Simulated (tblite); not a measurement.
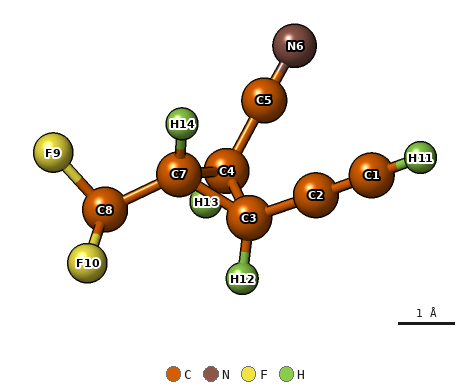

Fig. 1: The input geometry (ball-and-stick view, seen at a tilt; atoms are numbered from 1 in the order of the input).

## Geometry relaxation of C7H4F2N (part 1 of 4)

System: C7H4F2N, multiplicity 2.
Method: GFN2-xTB geometry optimisation, gas phase (tblite 0.8.0).

It belongs to a series of runs on one base structure; here: H removed from sp3 C.

Input file
```
{"job": {"kind": "relax", "xc": "GFN2-xTB", "basis": "xTB"}, "charge": 0, "multiplicity": 2}
C      2.891200    -0.193600     0.295700
C      1.766700    -0.256600    -0.148700
C      0.427200    -0.334000    -0.656200
C     -0.428000     0.908300    -0.435400
C      0.064100     1.943200     0.469300
N      0.455300     2.768600     1.158500
C     -0.769500    -0.417900     0.233100
C     -2.073500    -0.981500    -0.255400
F     -2.939300    -0.914900     0.843300
F     -1.981200    -2.330500    -0.596000
H      3.864400    -0.113800     0.677900
H      0.315700    -0.812000    -1.649900
H     -1.058500     1.198200    -1.282000
H     -0.535300    -0.463900     1.323600
```

The first line tells a small driver script what to run in tblite; the rest is the geometry in Å.

Launch command:
```bash
OMP_NUM_THREADS=1 python <driver script> task.json out
```

What the program printed
```
step      E/eV     max force
  0    -794.22068    3.652
  1    -794.43502    3.527
  2    -794.45051    3.719
  3    -794.64012    0.733
  4    -794.66208    0.612
  5    -794.66329    2.313
  6    -794.68934    0.414
  7    -794.69701    0.301
  8    -794.70626    0.351
  9    -794.70990    0.193
 10    -794.71382    0.154
 11    -794.71704    0.206
 12    -794.72024    0.210
 13    -794.72327    0.156
 14    -794.72668    0.174
 15    -794.73033    0.205
 16    -794.73455    0.218
 17    -794.74054    0.236
 18    -794.74954    0.309
 19    -794.76054    0.295
 20    -794.77162    0.321
 21    -794.77972    0.242
 22    -794.78489    0.196
 23    -794.78910    0.268
 24    -794.79448    0.195
 25    -794.80236    0.212
 26    -794.80658    0.248
 27    -794.81601    0.261
 28    -794.82582    0.351
 29    -794.83681    0.608
 30    -794.84386    0.458
 31    -794.85462    0.380
 32    -794.86077    0.230
 33    -794.86588    0.255
 34    -794.87010    0.208
 35    -794.87459    0.161
 36    -794.87919    0.290
 37    -794.88280    0.182
 38    -794.88715    0.203
 39    -794.89314    0.248
 40    -794.89603    0.226
 41    -794.89955    0.254
 42    -794.90360    0.279
 43    -794.91001    0.288
 44    -794.91714    0.183
 45    -794.92044    0.252
 46    -794.92450    0.346
 47    -794.92761    0.232
 48    -794.93178    0.138
 49    -794.93320    0.116
 50    -794.93460    0.104
 51    -794.93540    0.099
 52    -794.93604    0.050
 53    -794.93639    0.044
 54    -794.93665    0.058
 55    -794.93695    0.062
 56    -794.93722    0.051
 57    -794.93746    0.040
 58    -794.93770    0.043
 59    -794.93802    0.048
 60    -794.93842    0.051
 61    -794.93881    0.053
 62    -794.93915    0.047
 63    -794.93946    0.049
 64    -794.93976    0.036
 65    -794.93998    0.027
 66    -794.94012    0.026
 67    -794.94020    0.023
 68    -794.94028    0.019
 69    -794.94035    0.018
 70    -794.94040    0.017
 71    -794.94043    0.014
 72    -794.94045    0.011
 73    -794.94048    0.012
 74    -794.94051    0.014
 75    -794.94054    0.015
 76    -794.94057    0.016
 77    -794.94062    0.014
 78    -794.94067    0.020
 79    -794.94072    0.027
 80    -794.94077    0.028
 81    -794.94083    0.023
 82    -794.94089    0.013
 83    -794.94091    0.009
```

Trajectory as extended XYZ (Å, eV, eV/Å), 57 of the 84 frames kept, from step=0 to step=83
```
14
Properties=species:S:1:pos:R:3:forces:R:3 step=0 energy=-794.22068
C     2.8912   -0.1936    0.2957   -1.3480  -0.0590  -0.4830
C     1.7667   -0.2566   -0.1487    0.9390  -0.3850   0.5950
C     0.4272   -0.3340   -0.6562    0.1410   0.2050  -1.0480
C    -0.4280    0.9083   -0.4354    0.4260   0.6910   0.5960
C     0.0641    1.9432    0.4693   -0.3530  -0.5280  -1.1070
N     0.4553    2.7686    1.1585   -0.1020  -0.2270  -0.0720
C    -0.7695   -0.4179    0.2331   -0.1670   0.3430   0.0520
C    -2.0735   -0.9815   -0.2554    0.7260  -2.0810   2.9120
F    -2.9393   -0.9149    0.8433    0.3600  -0.1320  -1.7170
F    -1.9812   -2.3305   -0.5960   -0.4760   1.6420  -0.0260
H     3.8644   -0.1138    0.6779    0.0010   0.0090  -0.0420
H     0.3157   -0.8120   -1.6499    0.2500   0.3090   0.5780
H    -1.0585    1.1982   -1.2820    0.2210   0.2510   0.5170
H    -0.5353   -0.4639    1.3236   -0.6190  -0.0390  -0.7550
14
Properties=species:S:1:pos:R:3:forces:R:3 step=1 energy=-794.43502
C     2.8719   -0.1944    0.2888    3.0820   0.2220   1.2420
C     1.7801   -0.2621   -0.1402   -3.2790  -0.5930  -1.1550
C     0.4292   -0.3311   -0.6712    0.2980   0.4930   0.1200
C    -0.4219    0.9181   -0.4269    0.0630  -0.1360  -0.1070
C     0.0590    1.9356    0.4535    0.4820   1.1250   0.4150
N     0.4539    2.7654    1.1575   -0.6150  -1.2800  -1.0050
C    -0.7719   -0.4130    0.2338    0.3220   0.2740  -0.1820
C    -2.0631   -1.0113   -0.2138    1.0060  -0.7250   1.6210
F    -2.9342   -0.9168    0.8187   -0.3780  -0.1590  -0.6110
F    -1.9880   -2.3070   -0.5963   -0.3280   0.4480  -0.1990
H     3.8645   -0.1136    0.6773   -0.6490  -0.0510  -0.2730
H     0.3193   -0.8076   -1.6416    0.1930   0.1160   0.0560
H    -1.0553    1.2018   -1.2746    0.2040   0.2630   0.4900
H    -0.5442   -0.4644    1.3128   -0.4010   0.0040  -0.4130
14
Properties=species:S:1:pos:R:3:forces:R:3 step=3 energy=-794.64012
C     2.8802   -0.1934    0.2936   -0.6910  -0.0450  -0.2410
C     1.7605   -0.2780   -0.1427    0.5820  -0.2030   0.2930
C     0.4321   -0.3153   -0.6761    0.0350   0.1060  -0.0130
C    -0.4177    0.9197   -0.4262   -0.0160   0.0060  -0.2240
C     0.0596    1.9411    0.4377    0.0270   0.0540  -0.2610
N     0.4462    2.7498    1.1476   -0.0070   0.0310   0.0320
C    -0.7638   -0.4035    0.2294    0.4060  -0.0360   0.2450
C    -2.0216   -1.0392   -0.1520    0.3460  -0.0240   0.2350
F    -2.9513   -0.9211    0.7973   -0.5580  -0.1040   0.1190
F    -2.0006   -2.2917   -0.6066   -0.0990  -0.2940  -0.2900
H     3.8567   -0.1142    0.6734   -0.0820  -0.0270  -0.0370
H     0.3262   -0.8028   -1.6381    0.1160   0.0950  -0.0810
H    -1.0483    1.2118   -1.2571   -0.0350   0.2960   0.1260
H    -0.5589   -0.4639    1.2977   -0.0250   0.1450   0.0950
14
Properties=species:S:1:pos:R:3:forces:R:3 step=4 energy=-794.66208
C     2.8746   -0.1936    0.2920    0.3060   0.0280   0.1450
C     1.7633   -0.2833   -0.1400   -0.3660  -0.2060  -0.1010
C     0.4334   -0.3117   -0.6766    0.1270   0.0180  -0.0370
C    -0.4176    0.9198   -0.4298    0.1000   0.0710  -0.0510
C     0.0609    1.9442    0.4330   -0.1310  -0.3010  -0.5160
N     0.4445    2.7471    1.1457    0.1430   0.3480   0.2920
C    -0.7562   -0.4030    0.2329    0.1940  -0.0890   0.1490
C    -2.0117   -1.0429   -0.1412    0.0690  -0.1700   0.1970
F    -2.9620   -0.9234    0.7966   -0.2860  -0.1110  -0.0360
F    -2.0036   -2.2945   -0.6123   -0.0590  -0.0930  -0.1940
H     3.8537   -0.1148    0.6721   -0.1610  -0.0410  -0.0630
H     0.3288   -0.8007   -1.6390    0.1090   0.0950  -0.0500
H    -1.0480    1.2178   -1.2531   -0.1180   0.2810   0.0090
H    -0.5610   -0.4615    1.2976    0.0720   0.1690   0.2540
14
Properties=species:S:1:pos:R:3:forces:R:3 step=6 energy=-794.68934
C     2.8703   -0.1936    0.2922    0.2830   0.0150   0.1290
C     1.7604   -0.2980   -0.1374   -0.2620  -0.0760  -0.1220
C     0.4384   -0.3060   -0.6796   -0.0280  -0.1220  -0.0350
C    -0.4135    0.9215   -0.4363    0.0440   0.0240  -0.0150
C     0.0629    1.9484    0.4171    0.0990   0.1150   0.0180
N     0.4426    2.7460    1.1446   -0.0230   0.0110  -0.0660
C    -0.7418   -0.4053    0.2406   -0.1220  -0.1160   0.1050
C    -1.9938   -1.0577   -0.1143   -0.2650  -0.2350   0.0410
F    -2.9853   -0.9306    0.7910    0.1230  -0.1260  -0.1900
F    -2.0105   -2.2981   -0.6270    0.0120   0.1350  -0.0540
H     3.8461   -0.1170    0.6689   -0.0040  -0.0430   0.0110
H     0.3366   -0.7943   -1.6418    0.0630   0.0520  -0.0630
H    -1.0519    1.2360   -1.2468   -0.1270   0.1530  -0.0490
H    -0.5613   -0.4518    1.3067    0.2060   0.2130   0.2890
14
Properties=species:S:1:pos:R:3:forces:R:3 step=7 energy=-794.69701
C     2.8703   -0.1936    0.2927    0.1470  -0.0010   0.0750
C     1.7597   -0.3007   -0.1376   -0.1390  -0.0520  -0.0770
C     0.4380   -0.3074   -0.6802   -0.0660  -0.0930   0.0130
C    -0.4126    0.9217   -0.4378    0.0040   0.0170   0.0190
C     0.0650    1.9510    0.4157   -0.0290  -0.1660  -0.2010
N     0.4421    2.7463    1.1434    0.0790   0.2230   0.1190
C    -0.7420   -0.4077    0.2434   -0.1060  -0.0510   0.1060
C    -1.9956   -1.0624   -0.1114   -0.0760  -0.0850   0.0150
F    -2.9869   -0.9336    0.7881    0.0260  -0.1250  -0.0980
F    -2.0110   -2.2974   -0.6301    0.0060   0.0400  -0.0840
H     3.8459   -0.1179    0.6690    0.0130  -0.0410   0.0190
H     0.3386   -0.7928   -1.6436    0.0450   0.0330  -0.0650
H    -1.0545    1.2409   -1.2469   -0.0730   0.1050   0.0050
H    -0.5576   -0.4468    1.3131    0.1690   0.1970   0.1530
14
Properties=species:S:1:pos:R:3:forces:R:3 step=9 energy=-794.70990
C     2.8686   -0.1948    0.2946   -0.1080  -0.0420  -0.0290
C     1.7575   -0.3122   -0.1384    0.0770   0.0360   0.0130
C     0.4339   -0.3124   -0.6801   -0.0810  -0.0370   0.0730
C    -0.4115    0.9218   -0.4420   -0.0750  -0.0190   0.0750
C     0.0717    1.9559    0.4053   -0.0320  -0.1620  -0.0680
N     0.4411    2.7506    1.1397    0.0470   0.1260  -0.0030
C    -0.7420   -0.4133    0.2560   -0.0330   0.1010   0.0280
C    -1.9926   -1.0768   -0.0973    0.1200   0.0870  -0.0260
F    -2.9988   -0.9485    0.7784   -0.0510  -0.1150   0.0250
F    -2.0137   -2.2970   -0.6459    0.0380   0.0000  -0.0870
H     3.8446   -0.1226    0.6696    0.0220  -0.0400   0.0250
H     0.3463   -0.7867   -1.6511   -0.0360  -0.0120   0.0050
H    -1.0630    1.2596   -1.2430    0.0370  -0.0540   0.0910
H    -0.5427   -0.4242    1.3320    0.0750   0.1310  -0.1210
14
Properties=species:S:1:pos:R:3:forces:R:3 step=10 energy=-794.71382
C     2.8672   -0.1963    0.2954   -0.0910  -0.0460  -0.0250
C     1.7566   -0.3156   -0.1392    0.0500   0.0500   0.0220
C     0.4300   -0.3158   -0.6780   -0.0090   0.0060   0.0350
C    -0.4133    0.9213   -0.4413   -0.0460  -0.0300   0.0620
C     0.0746    1.9555    0.4016    0.0190   0.0020   0.0980
N     0.4410    2.7539    1.1360   -0.0040  -0.0150  -0.1350
C    -0.7434   -0.4125    0.2617    0.0090   0.0910  -0.0210
C    -1.9890   -1.0807   -0.0925    0.0560   0.0620  -0.0070
F    -3.0038   -0.9579    0.7745   -0.0250  -0.1020   0.0270
F    -2.0135   -2.2958   -0.6542    0.0710   0.0420  -0.0740
H     3.8445   -0.1257    0.6706   -0.0220  -0.0420   0.0060
H     0.3482   -0.7846   -1.6536   -0.0720  -0.0200   0.0630
H    -1.0653    1.2652   -1.2390    0.0320  -0.0860   0.0720
H    -0.5345   -0.4113    1.3359    0.0320   0.0880  -0.1220
14
Properties=species:S:1:pos:R:3:forces:R:3 step=12 energy=-794.72024
C     2.8639   -0.2014    0.2967    0.0180  -0.0360   0.0160
C     1.7547   -0.3162   -0.1408   -0.0560   0.0220   0.0160
C     0.4242   -0.3206   -0.6732    0.0870   0.0880  -0.0450
C    -0.4180    0.9193   -0.4355    0.0550   0.0100  -0.0200
C     0.0782    1.9516    0.4011    0.0250   0.1400   0.1540
N     0.4426    2.7612    1.1247    0.0000  -0.0620  -0.1470
C    -0.7469   -0.4066    0.2680    0.0500  -0.0340  -0.0430
C    -1.9841   -1.0825   -0.0881   -0.0710  -0.0130   0.0280
F    -3.0092   -0.9779    0.7703    0.0150  -0.0700   0.0280
F    -2.0071   -2.2894   -0.6698    0.1150   0.0880  -0.0630
H     3.8429   -0.1330    0.6723   -0.0760  -0.0410  -0.0200
H     0.3452   -0.7836   -1.6527   -0.1000  -0.0320   0.1010
H    -1.0672    1.2663   -1.2298   -0.0270  -0.0600  -0.0160
H    -0.5200   -0.3875    1.3347   -0.0370  -0.0020   0.0110
14
Properties=species:S:1:pos:R:3:forces:R:3 step=13 energy=-794.72327
C     2.8621   -0.2049    0.2974    0.0510  -0.0280   0.0280
C     1.7533   -0.3149   -0.1410   -0.0780  -0.0010   0.0100
C     0.4231   -0.3207   -0.6715    0.0670   0.0980  -0.0570
C    -0.4193    0.9185   -0.4324    0.0810   0.0460  -0.0570
C     0.0789    1.9499    0.4033   -0.0050   0.1150   0.0650
N     0.4448    2.7657    1.1176    0.0370   0.0050  -0.0600
C    -0.7478   -0.4038    0.2693    0.0430  -0.0820  -0.0150
C    -1.9833   -1.0820   -0.0869   -0.0780  -0.0330   0.0340
F    -3.0107   -0.9891    0.7699    0.0320  -0.0580   0.0320
F    -2.0006   -2.2843   -0.6784    0.1130   0.0870  -0.0640
H     3.8406   -0.1375    0.6729   -0.0560  -0.0380  -0.0140
H     0.3405   -0.7845   -1.6493   -0.0900  -0.0390   0.0720
H    -1.0680    1.2637   -1.2257   -0.0520  -0.0260  -0.0550
H    -0.5143   -0.3767    1.3326   -0.0630  -0.0450   0.0800
14
Properties=species:S:1:pos:R:3:forces:R:3 step=15 energy=-794.73033
C     2.8574   -0.2152    0.2994    0.0310  -0.0160   0.0190
C     1.7484   -0.3127   -0.1397   -0.0260  -0.0310  -0.0030
C     0.4225   -0.3151   -0.6702   -0.0630   0.0150  -0.0110
C    -0.4182    0.9202   -0.4293    0.0120   0.0830  -0.0560
C     0.0792    1.9509    0.4078   -0.0490   0.0310  -0.1560
N     0.4534    2.7796    1.1001    0.0870   0.1240   0.1030
C    -0.7471   -0.4015    0.2733   -0.0110  -0.0190   0.0700
C    -1.9823   -1.0819   -0.0811    0.0340  -0.0230   0.0200
F    -3.0140   -1.0195    0.7720    0.0770  -0.0550   0.0390
F    -1.9790   -2.2684   -0.7041    0.0580   0.0570  -0.0660
H     3.8334   -0.1506    0.6740    0.0470  -0.0330   0.0300
H     0.3245   -0.7891   -1.6386   -0.0370  -0.0460  -0.0300
H    -1.0734    1.2573   -1.2192   -0.0550   0.0350  -0.0830
H    -0.5055   -0.3547    1.3332   -0.1070  -0.1230   0.1240
14
Properties=species:S:1:pos:R:3:forces:R:3 step=16 energy=-794.73455
C     2.8546   -0.2220    0.3010   -0.0050  -0.0120   0.0040
C     1.7451   -0.3129   -0.1385    0.0280  -0.0290  -0.0130
C     0.4211   -0.3105   -0.6701   -0.1110  -0.0580   0.0350
C    -0.4169    0.9235   -0.4297   -0.0670   0.0700  -0.0130
C     0.0792    1.9553    0.4077   -0.0340   0.0280  -0.2140
N     0.4601    2.7893    1.0902    0.0690   0.1070   0.1130
C    -0.7458   -0.4010    0.2779   -0.0440   0.0800   0.0950
C    -1.9802   -1.0835   -0.0753    0.1080  -0.0040   0.0010
F    -3.0152   -1.0400    0.7741    0.1080  -0.0620   0.0380
F    -1.9642   -2.2570   -0.7225    0.0160   0.0460  -0.0610
H     3.8296   -0.1597    0.6753    0.0850  -0.0330   0.0480
H     0.3138   -0.7929   -1.6326   -0.0060  -0.0360  -0.0630
H    -1.0785    1.2554   -1.2173   -0.0300   0.0480  -0.0640
H    -0.5035   -0.3444    1.3378   -0.1180  -0.1440   0.0970
14
Properties=species:S:1:pos:R:3:forces:R:3 step=18 energy=-794.74954
C     2.8451   -0.2465    0.3071   -0.0810  -0.0030  -0.0350
C     1.7345   -0.3170   -0.1359    0.1330   0.0000  -0.0430
C     0.4098   -0.2994   -0.6671   -0.1000  -0.1770   0.1520
C    -0.4178    0.9389   -0.4320   -0.2160  -0.0220   0.1030
C     0.0807    1.9808    0.3955    0.0760   0.0950  -0.2000
N     0.4847    2.8232    1.0579   -0.0640  -0.0970  -0.0280
C    -0.7441   -0.3918    0.3000   -0.1040   0.2810   0.0740
C    -1.9641   -1.0920   -0.0526    0.1750  -0.0030  -0.0710
F    -3.0103   -1.1168    0.7829    0.2070  -0.0900   0.0070
F    -1.9129   -2.2123   -0.7914   -0.0960   0.0910   0.0060
H     3.8211   -0.1941    0.6825    0.0540  -0.0430   0.0410
H     0.2771   -0.8077   -1.6158    0.0670   0.0430  -0.0210
H    -1.0985    1.2535   -1.2150    0.0530   0.0520   0.0250
H    -0.5060   -0.3194    1.3618   -0.1050  -0.1270  -0.0100
```

Run time: the GFN2-xTB geometry optimisation behind this (14 atoms in its input) took 0.42 s of wall time on one thread of Arm Neoverse V2, with a peak memory of 0.18 GiB. The host was shared with other jobs, which can slow a run.
